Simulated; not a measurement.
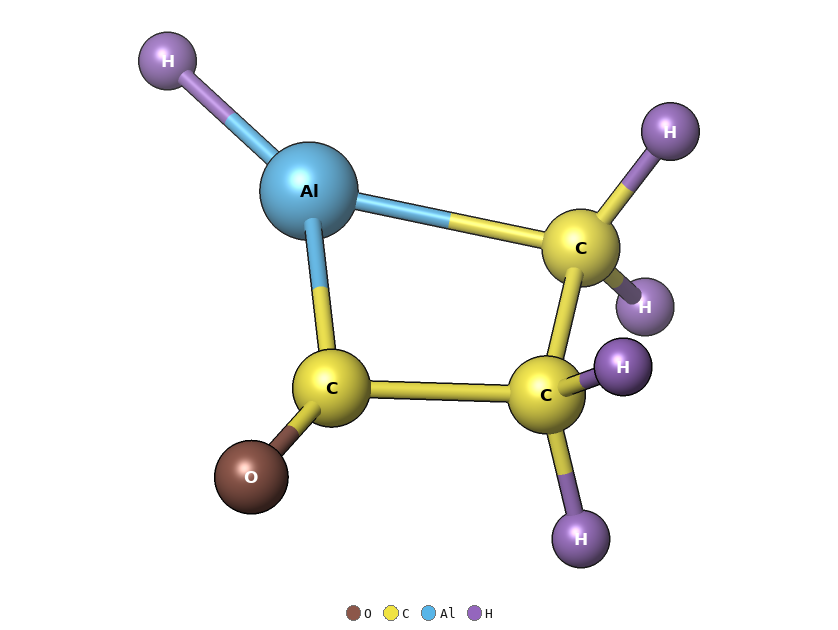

(Drawn from a calculation with the program.)

Ball-and-stick drawing of a structure.

Description:

Formula C3H5AlO. As SMILES it reads `O=[C]1C[CH2][AlH]1`. Coordination, clear cases only: 1 C tetrahedral.

The PBE0-D4/def2-TZVP relaxation behind this (10 atoms in its input) took 41 s on 2 threads of Intel Xeon Platinum 8259CL. The host was shared with other jobs. The program was a development build.
